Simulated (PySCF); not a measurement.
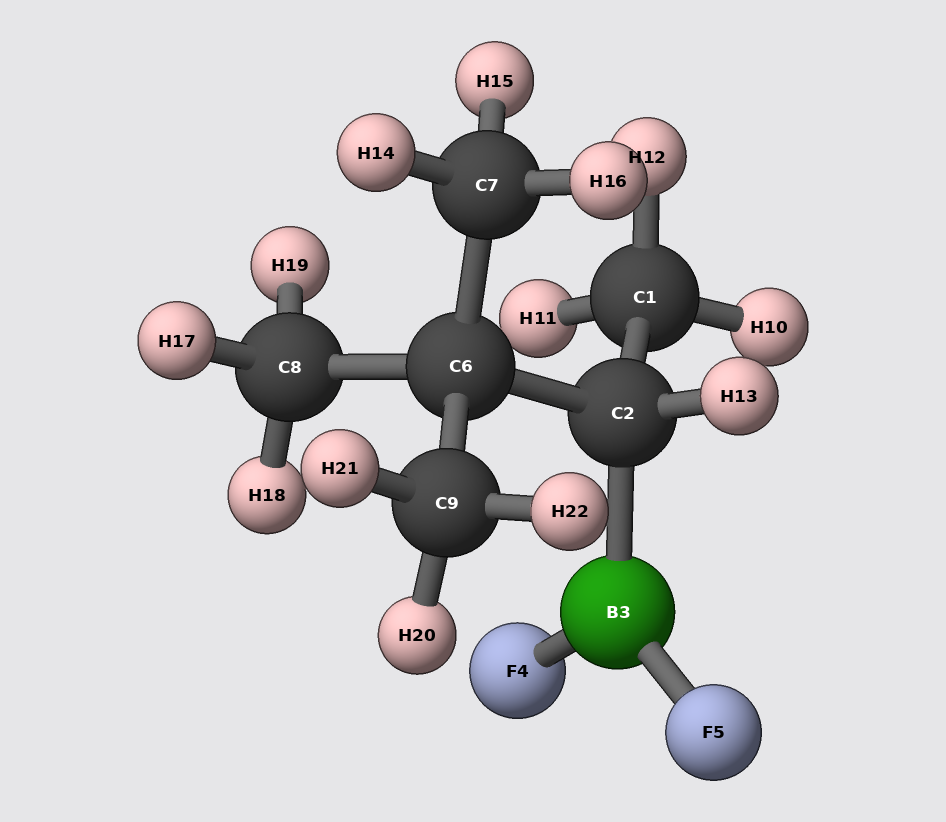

Computed geometry: PBE0-D3(BJ)/def2-SVP optimisation. No frequency run is at hand to confirm it as a minimum. Properties computed with GIAO PBE0/pcSseg-1 NMR shielding, non-relativistic, IEF-PCM tetrahydrofuran (PySCF 2.14.0). Principal shieldings σ11 ≤ σ22 ≤ σ33, span Ω = σ33 − σ11, skew κ = 3(σiso − σ22)/Ω.

Give the shielding tensors of the B atoms.

```
atom   σ11   σ22   σ33  σiso     Ω      κ
  B3  38.3  80.4  93.0  70.6  54.7  −0.54
```

Shieldings and span in ppm.

The PBE0/pcSseg-1 NMR shielding run behind this (22 atoms in its input) took 56 s of wall time on one thread (processor not recorded).
